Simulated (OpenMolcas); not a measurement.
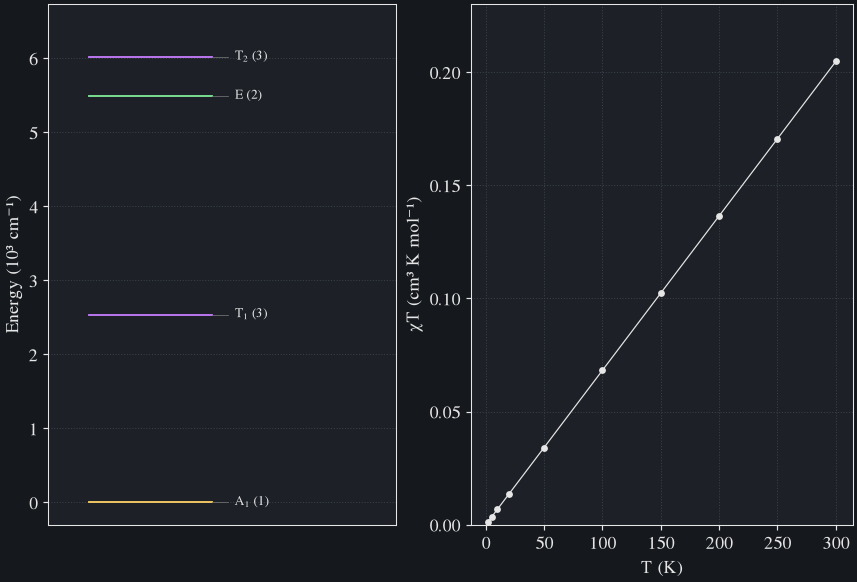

Levels of a 5f ion of charge +4 as a dopant in Cs₂NaYCl₆, a cluster with its 6 nearest Cl⁻ at 2.613 Å (octahedron) embedded in model potentials and point charges; the geometry was set, not optimised. Labels give the representation in O, Td, D4 or D3 as the site allows (double group for half-integer spin) where it could be assigned and, in brackets, the degeneracy; spin-free states, where drawn, share the zero of the spin-orbit levels. Level of the calculation: state-averaged CASSCF, the open shell active, basis ANO-RCC-VDZP on all atoms, DKH2 scalar Hamiltonian, spin-orbit coupling by RASSI with atomic mean-field integrals (OpenMolcas). Powder susceptibility by Van Vleck's formula.

### Which ion is the dopant?

Cm⁴⁺ (5f⁶). The ground level is A₁, non-degenerate, 57 % from states of spin multiplicity 7. The next level lies at 2,540 cm⁻¹ (T₁). χT is close to 0 cm³ K mol⁻¹ at 2 K and 0.205 at 300 K, an effective moment of 1.28 μB. The active orbitals hold 97 to 100 % metal character (Löwdin), and the Mulliken charge of the metal is +1.71.

Note: high states of lower spin cut, order of 5f levels may be wrong; covalent bonds, ligand orbitals missing from the active space; the geometry is set by hand, with no relaxation and no charge compensation; spin-free states above about 39,000 cm⁻¹ are left out of the spin-orbit step.

Cost: the OpenMolcas run behind this (15 atoms in its input) took 3 min of wall time on one thread of Arm Neoverse V2. Command: `OMP_NUM_THREADS=1 MOLCAS_MEM=2457 MOLCAS_PROJECT=a pymolcas a.inp > a.log`. The host was shared with other jobs.
